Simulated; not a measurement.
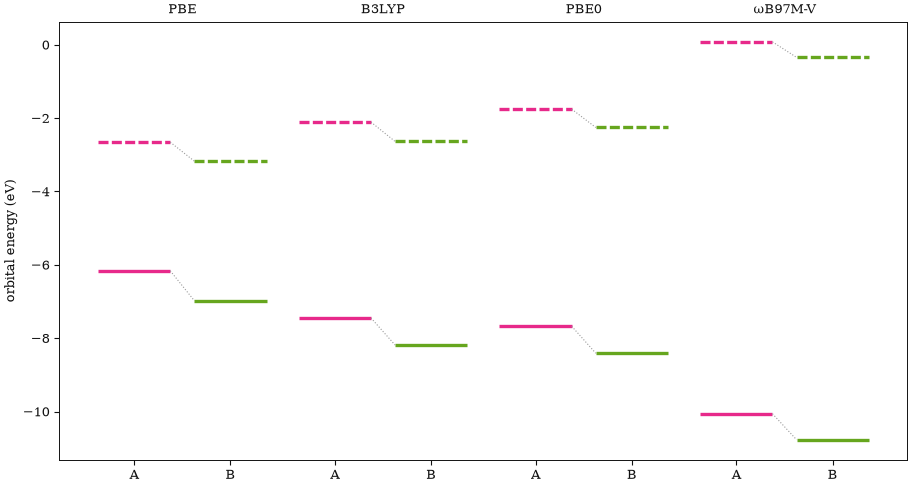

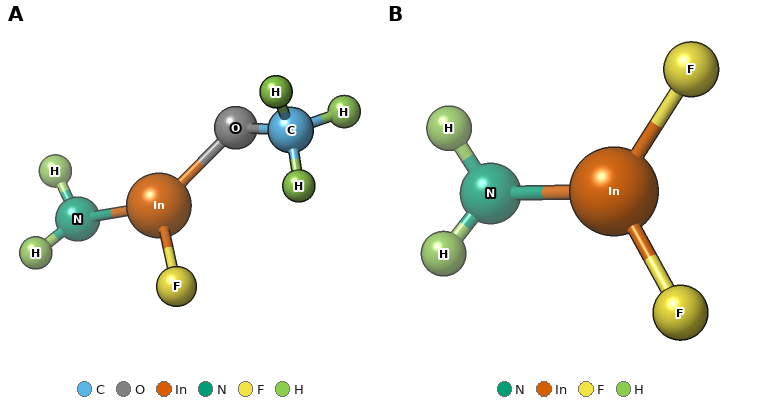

One change: A, CH₅FInNO (SMILES C[O][In]([NH2])[F]), becomes B, InNH₂F₂ (SMILES [NH2][In]([F])[F]). CH₃O (bound through O) on In is replaced by F. HOMO (solid) and LUMO (dashed) computed in def2-TZVPP at PBE0-D4/def2-TZVP geometries, both minima by their frequencies, gas phase. Empty levels above zero depend strongly on the basis.

> What does the change do to HOMO and LUMO?

PBE: the HOMO falls by 0.82 eV, the LUMO falls by 0.52 eV, and the separation goes from 3.51 to 3.80 eV. B3LYP: the HOMO falls by 0.74 eV, the LUMO falls by 0.53 eV, and the separation goes from 5.34 to 5.55 eV. PBE0: the HOMO falls by 0.74 eV, the LUMO falls by 0.50 eV, and the separation goes from 5.92 to 6.16 eV. ωB97M-V: the HOMO falls by 0.71 eV, the LUMO falls by 0.42 eV, and the separation goes from 10.14 to 10.43 eV.

> Do the functionals agree on the effect?

They agree on the direction for both levels; the HOMO shift lies between −0.82 and −0.71 eV and the LUMO shift between −0.53 and −0.42 eV, while the separations themselves differ by up to 6.6 eV between functionals.

Note: core potentials past krypton; spin-orbit coupling is left out, and with In it can shift these values; one conformer of each flexible molecule.
